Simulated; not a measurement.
The sheet resistance against temperature computed for Pb(111) film of 4 layers.

Method: DFT PBE, scalar-relativistic, plane waves, PAW; PAW set soft_1. Settings: cutoff 420 eV, 9×9×1 k-mesh, Methfessel-Paxton occupations, smearing width 0.2 eV, 18×18×1 scattering mesh, 3×3×1 q-mesh, PAW set soft 1. Values taken over the cell's volume include its vacuum. The program's warnings: symmetry narrowed by fft grid. The resistivity is not converged: the component that moves most changes by 22 % between the two finest meshes at 300 K. No spin–orbit coupling, which matters for Pb. Rows over the melting point describe no crystal. The structure is a hand-built model.

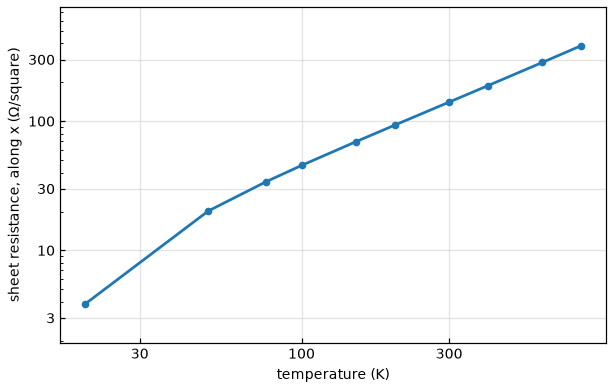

Sheet resistance, along x against temperature.

Q: What does this show?

The sheet resistance, along x is 141 Ω/square at 300 K. Above the Debye range the phonon population grows as T, and so does the scattering: the resistivity is close to linear in T.

The cell's resistivity over its height. The sheet resistance, along x by temperature:

```csv
temperature (K),"sheet resistance, along x (Ω/square)"
20,3.85
50,20.2
77,34.1
100,45.4
150,69.5
200,93.2
300,141
400,188
600,285
800,384
```

Cost of the run (DFPT phonons and electron-phonon coupling, PBE, Pb, 4 atoms, k-mesh 9×9×1, cutoff 420 eV, q-mesh 3×3×1, dense mesh 18×18×1): 13 min of wall time on 4 threads of Arm Neoverse V1, shared host.

[Logs are printed without paths, hosts, clocks, repeated set-up lines and the standing remarks that a program may print on its own settings, such as how far it seeks lower states.]

[Hosts, paths, dates, database ids (printed as entryN), source tags and the programs' standing remarks are cut or masked in the printed files.]
